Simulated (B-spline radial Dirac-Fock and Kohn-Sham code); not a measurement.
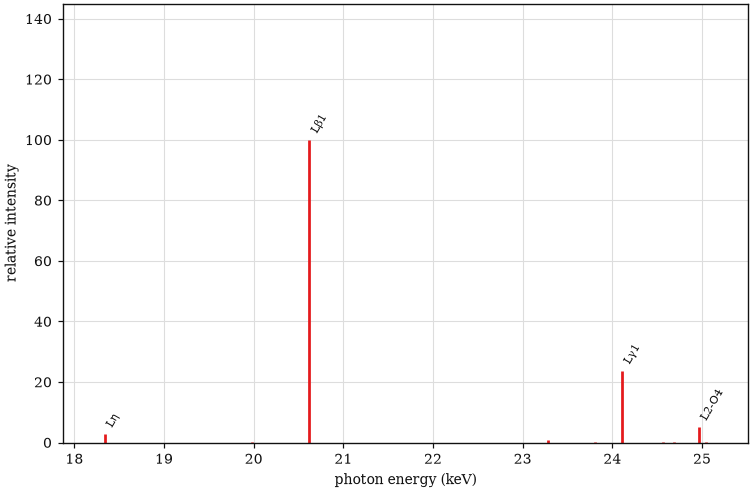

X-ray emission lines that fill an L2 (2p1/2) hole, as sticks. Multiplet splitting by the open shell is left out. Level of theory: independent-particle rates on relativistic LDA orbitals of the hole state (multipoles to L = 3), energies from Dirac–Fock ΔSCF; calculated with a B-spline radial code.

### Which element emits this spectrum? It is a free neutral atom.

Californium (Cf, Z = 98): the strongest line is L2-M4 (Lβ1) at 20.62 keV, and the next L2-N4 (Lγ1) at 24.11 keV.
